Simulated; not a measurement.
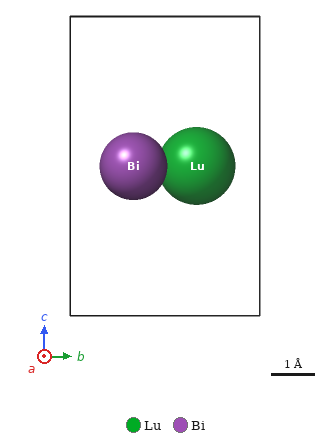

Fig. 1: The structure as given in the input (spheres-only view of the cell of the calculation, with the vacuum cut short, along the a axis).

**LuBi: single-point calculation**

LuBi (slab, 2 atoms in the cell), computed with DFT, PBE, dispersion d3bj, plane waves, PAW, Ueff = 20 eV on Lu p, no spin polarisation.

Some settings of this run were made unusual or wrong on purpose.

### Log
```
Lu: projections on atomic orbitals take those of the free atom [Kr 4d10] 4f14 5s2 5p6 5d1 6s2, of charge +0.00 (hamiltonian.pseudopotentials.projection_atoms); the dataset's partial waves leave at most 5.1e-5 of an orbital's norm unspanned inside its sphere
Lu: the file doesn't list 6p, so it is added from the neutral free atom; the dataset's partial waves leave at most 5.9e-4 of an orbital's norm unspanned inside its sphere
Bi: projections on atomic orbitals take those of the free atom [Xe 4f14] 5d10 6s2 6p3, of charge +0.00 (hamiltonian.pseudopotentials.projection_atoms); the dataset's partial waves leave at most 4.7e-5 of an orbital's norm unspanned inside its sphere
Engine: dft, aarch64-unknown-linux-gnu
Pseudopotentials: kind: paw
Pseudopotential: Lu, paw, valence charge 25, recommended cutoff 420 eV (normal), Lu.paw
Pseudopotential: Bi, paw, valence charge 15, recommended cutoff 420 eV (normal), Bi.paw
Functional definition: PBE
  parameter kappa = 0.804
  parameter beta = 0.06672455060314922
  exchange = pbe_x(kappa = kappa, mu = beta*pi^2/3)
  correlation = pbe_c(beta = beta)
Crystal: 2 atoms, lattice volume = 634.288 Å³
Basis set: ecut = 420 eV, 12447 PW (Γ), exchange–correlation on 72×72×384 points (8 copies of the dense FFT grid, shifted against one another)
Bands: 24, of which v1, the nominal top of the filled ones, is band 20 counted from 1 (19 counted from 0)
Symmetry: 6 space group operations
Space group: P3m1 (ITA 156), of the structure as read, at distance tolerance 8.6e-5 Å
k-points: 7 of 36 (time reversal used)
Non-local potential: Lu, projectors of the file, l = 0: 3, l = 1: 2, l = 2: 2, l = 3: 3
Non-local potential: Bi, projectors of the file, l = 0: 2, l = 1: 2, l = 2: 2, l = 3: 2
PAW form: soft (Blöchl's): semilocal exchange-correlation on the pseudo side does not see the compensation charge
PAW one-centre angular grid: Lu, 590 points (default); XC on 64 Gauss nodes
PAW one-centre angular grid: Bi, 590 points (default); XC on 64 Gauss nodes
Initial density: superposition of atomic densities (neutral atoms: chi_scale 0, normalization atom)
Initial wavefunctions: pseudopotential atomic-orbital guess
Functional: x = pbe(κ = 0.804, μ = 0.2195149727645171), c = pbe(β = 0.06672455060314922)
SCF iter   1: F=—  HF=-27125.642223 eV  |F-HF|=—  |Δ(HF+E_count)|=         —  Δρ=1.40e-2  dr2=3.93e0  ethr=3.10e-3  ⟨swp⟩=12.4  Hψ=1094  notcnv=0
preconditioner: auto → Resta (q_TF=auto, 1.721 Å⁻¹)  ε∞=1.9  [insulator: Δε(μ)=1.075 eV  Ē_g=7.167 eV  σ=0.020 eV  W_gap=1.00  n_scr=68 (ndim 8)  ℏωp=6.9 eV  f_vac=0.804  D(μ)=0.00/eV (n_scr^D=0)  ε∞_Penn≈1.9  vacuum switching on, ρ_ref=3.7e-3 e/Å³]
SCF iter   2: F=—  HF=-27124.563068 eV  |F-HF|=—  |Δ(HF+E_count)|=    1.08e0  Δρ=6.16e-3  dr2=4.55e-1  ethr=3.10e-3  ⟨swp⟩=5.1  Hψ=504  notcnv=0
preconditioner: auto → LDOS  [insulator: Δε(μ)=0.055 eV  Ē_g=7.257 eV  σ=0.020 eV  W_gap=0.95  n_scr=68 (ndim 8)  ℏωp=6.9 eV  f_vac=0.811  D(μ)=0.49/eV (n_scr^D=2)  ε∞_Penn≈1.9  β→1.0]
SCF iter   3: F=—  HF=-27124.542318 eV  |F-HF|=—  |Δ(HF+E_count)|=   2.08e-2  Δρ=3.14e-3  dr2=1.28e-1  ethr=1.14e-3  ⟨swp⟩=3.9  Hψ=441  notcnv=0
SCF iter   4: F=—  HF=-27124.521722 eV  |F-HF|=—  |Δ(HF+E_count)|=   2.06e-2  Δρ=2.32e-3  dr2=2.65e-2  ethr=3.20e-4  ⟨swp⟩=5.4  Hψ=569  notcnv=0
SCF iter   5: F=—  HF=-27124.488628 eV  |F-HF|=—  |Δ(HF+E_count)|=   3.31e-2  Δρ=7.35e-4  dr2=3.09e-3  ethr=6.64e-5  ⟨swp⟩=3.4  Hψ=439  notcnv=0
SCF iter   6: F=—  HF=-27124.488261 eV  |F-HF|=—  |Δ(HF+E_count)|=   3.67e-4  Δρ=3.91e-4  dr2=2.94e-3  ethr=7.72e-6  ⟨swp⟩=3.6  Hψ=414  notcnv=0
SCF iter   7: F=—  HF=-27124.488033 eV  |F-HF|=—  |Δ(HF+E_count)|=   2.29e-4  Δρ=7.50e-5  dr2=3.65e-5  ethr=7.34e-6  ⟨swp⟩=2.1  Hψ=264  notcnv=0
SCF iter   8: F=—  HF=-27124.488106 eV  |F-HF|=—  |Δ(HF+E_count)|=   7.31e-5  Δρ=4.58e-5  dr2=3.62e-5  ethr=9.13e-8  ⟨swp⟩=3.0  Hψ=381  notcnv=0
SCF iter   9: F=—  HF=-27124.488104 eV  |F-HF|=—  |Δ(HF+E_count)|=   1.27e-6  Δρ=1.56e-5  dr2=4.47e-6  ethr=9.04e-8  ⟨swp⟩=2.1  Hψ=196  notcnv=0
SCF iter  10: F=-27124.488104 eV  HF=-27124.488104 eV  |F-HF|=1.04e-9  |Δ(HF+E_count)|=   6.22e-8  Δρ=2.34e-6  dr2=3.72e-8  ethr=2.50e-10  ⟨swp⟩=10.6  Hψ=1469  notcnv=0
SCF 1 converged in 10 iterations: F = -27124.488104 eV  dr2 = 3.72e-8
  greatest PAW one-centre occupation: 0.998 electrons in one spin orbital (limit 2), on the Lu atom at site 0 (counted from 0), in its partial waves of l = 0
```

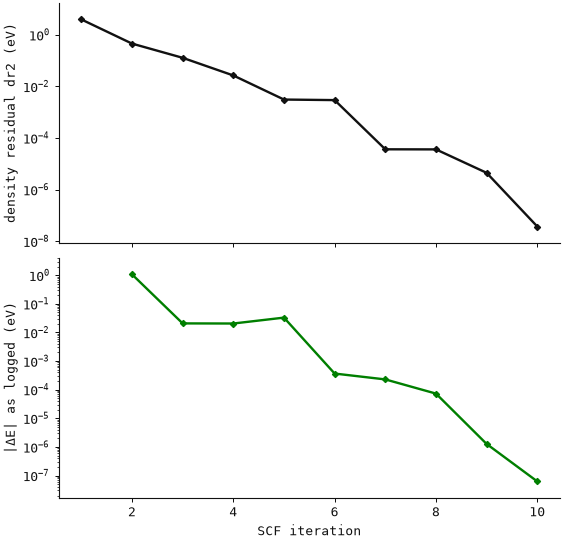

Fig. 2: Convergence of the self-consistent field: density residual dr2 and size of the energy change against the SCF iteration. The residual falls at every step.

```
SCF converged after 10 iterations
Free energy (F): -27124.488104 eV
Harris-Foulkes:  -27124.488104 eV  (|F-HF|=1.04e-9)
Internal energy: -27124.487453 eV  (E = F + TS)
E sigma→0 (E₀):  -27124.487779 eV
Entropy (-TS):   -0.000652 eV (-0.326 meV/atom)
Fermi energy:    -3.158031 eV
--- Per-component energies (eV) ---
  E_band       = -736.928223
  E_kinetic    = 723.879065
  E_local      = -50286.929220  (includes V_loc(G=0)·N_el)
  E_nonlocal   = 1135.056973
  E_hartree    = 24010.797642
  E_xc         = -368.920456
  E_vxc        = -401.711131  (∫ρ·V_xc dr)
  E_hubbard    = 2.057677  (on-site DFT+U / exact-exchange correction)
  E_vhub       = 1.958261  (the Hubbard potential's part of the band-sum identity)
  E_paw        = -18036.328111  (= ΣΔE_a)
  E_vpaw       = 69.218998  (= ΣTr[D̂ρ^β])
  E_aug_tail   = -0.000402  (compensation charges beyond the density's cutoff)
  E_ewald      = 15696.146014
  E_disp       = -0.246635  (pairwise vdW)
  E_smearing   = -0.000652  (= −TS)
  E_closure    = 0.000000  (closes the sum)
  Σ components = -27124.488104   (vs F -27124.488104, Δ=0.00e0)
--- Forces (eV/Å), atoms counted from 1 ---
  atom   1  Lu     0.00000000    -0.00000000     0.00795061
  atom   2  Bi     0.00000000    -0.00000000    -0.00795245
  max |Σ_I F_I| component: 1.83e-6 eV/Å
--- 2D stress c σ (N/m, compression-positive) ---
        0.819096      -0.000000       0.000000
        0.000000       0.819096       0.000000
        0.000000       0.000000       0.000000
  P = ½ c Tr σ = 0.8191 N/m
--- Band table (eV; the first three rows and the last of 7) ---
  k-point 0: bands = ["-60.7161", "-31.6392", "-31.2456", "-31.2456", "-24.3499", "-24.3415", "-24.3415", "-24.3324", "-24.3324", "-13.3014", "-9.5279", "-9.5037", "-9.5037", "-9.4414", "-9.4414", "-9.3574", "-9.3446", "-4.7338", "-4.7338", "-3.2024", "-3.1510", "-1.5147", "-1.5147", "-0.9197"]
  k-point 1: bands = ["-60.6505", "-31.6403", "-31.2706", "-31.2450", "-24.3631", "-24.3484", "-24.3426", "-24.3325", "-24.3302", "-12.6986", "-9.5270", "-9.5042", "-9.5027", "-9.4420", "-9.4412", "-9.3584", "-9.3419", "-5.2846", "-4.5103", "-3.5507", "-2.5437", "-1.5610", "-1.0782", "-0.4971"]
  k-point 2: bands = ["-60.6782", "-31.6408", "-31.2701", "-31.2443", "-24.3794", "-24.3625", "-24.3393", "-24.3327", "-24.3257", "-12.1464", "-9.5252", "-9.5053", "-9.4991", "-9.4432", "-9.4409", "-9.3603", "-9.3509", "-5.7709", "-4.0395", "-3.9206", "-2.3407", "-1.6489", "-0.7361", "-0.4198"]
  k-point 6: bands = ["-60.7160", "-31.6393", "-31.2742", "-31.2673", "-24.3860", "-24.3802", "-24.3368", "-24.3333", "-24.3220", "-11.7811", "-9.5238", "-9.5073", "-9.4901", "-9.4436", "-9.4414", "-9.3727", "-9.3570", "-6.0694", "-4.2405", "-3.1725", "-2.1463", "-2.0469", "-1.8494", "-0.1453"]
  the weakly bound empty levels are not read free of the cell's end (hubbard_term)
Occupation matrices written to [file]
```

This output came from the following input.

### The input
```yaml
crystal:
  lattice:
    - [5.1144510501, 0.0, 0.0]
    - [-2.557225525, 4.4292445358, 0.0]
    - [0.0, 0.0, 28.0]
  atoms:
    - { symbol: Lu, position: [0.3333333333, 0.6666666667, 0.5000873246] }
    - { symbol: Bi, position: [0.6666666667, 0.3333333333, 0.4999126754] }
  periodic: [true, true, false]
basis:
  ecutwfc: 420
kpoints:
  mp_grid: { grid: [6, 6, 1] }
hamiltonian:
  xc: pbe
  dispersion: d3bj
  hubbard: { sites: [{ species: Lu, l: p, u_eff: 20.0 }] }
scf:
  occupations: { method: gaussian, width: 0.02 }
  max_iter: 100
output:
  forces: true
  eigenvalues: true
  stress: true
```

Run as:
```bash
dft run input.yaml --threads 2 --pin off --max-ram 5632MiB --backend cpu --events-out ev --progress --plain --runs-dir out
```

### Outcome

- outcome: converged
- electrons treated: 40
- free energy: −27124.4881 eV
- Fermi energy: −3.158 eV
- gap on the k-point mesh: 0.02 eV
- largest force (length of the vector): 0.008 eV/Å
- hardware: 2 threads of Arm Neoverse V1, 24 GiB of memory available, shared host
- wall time: 7.8 s (CPU time 15 s)
- peak memory: 0.79 GiB

### What went wrong

The input was spoiled on purpose: an enormous or negative U (`hamiltonian.hubbard`). Such a U drives the occupations to unphysical values. The program still converged, but the numbers can't be taken as results for the intended system.
